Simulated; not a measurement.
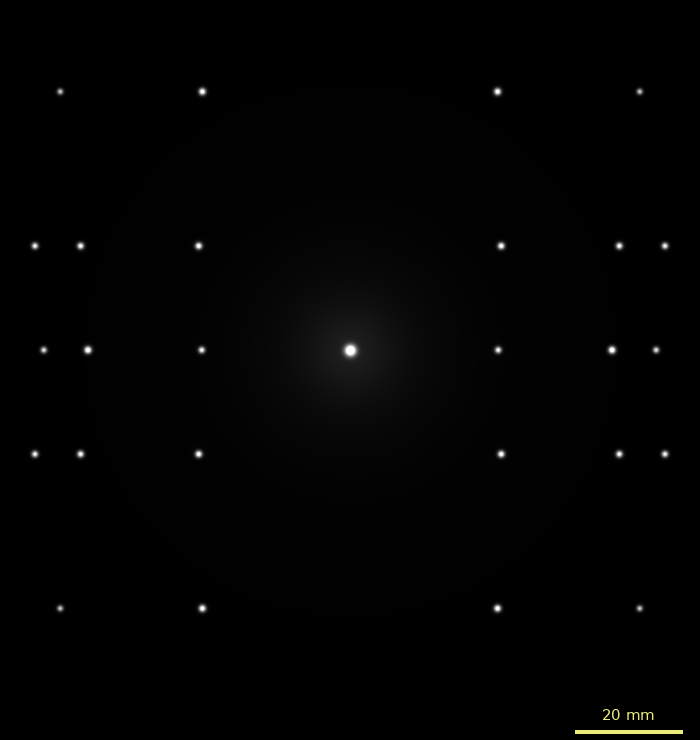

Simulated X-ray rotation photograph: Fe Kα radiation (λ = 1.9373 Å), cylindrical film of radius 57.3 mm unrolled, rotation axis vertical and normal to the beam, kinematic intensities without Lorentz or polarisation factors, the film spanning ±63° about the beam; spots down to d = 1.83 Å.

**Measure the layer lines and find the identity period along the axis.**

The first layer line lies 19.6 mm from the equator, so tan ν = 0.342, sin ν = 0.324 and the period is λ/sin ν = 5.99 Å. Further lines follow at 48.7 mm.

The crystal is AcS2, space group P-3m1 (No. 164), a = 4.642 Å, c = 5.986 Å (hexagonal axes). Structure: coordinates from a relaxation at fixed volume with DFT PBE, scalar-relativistic, plane waves, PAW; the starting structure was generated, so it need not be a known form of this composition.

**About which axis was it rotated?**

About [001], whose length in the conventional cell is 5.986 Å.

The PBE fixed-volume relaxation behind this (3 atoms in its input) took 77 s of wall time on 2 threads (processor not recorded). The program was a development build.
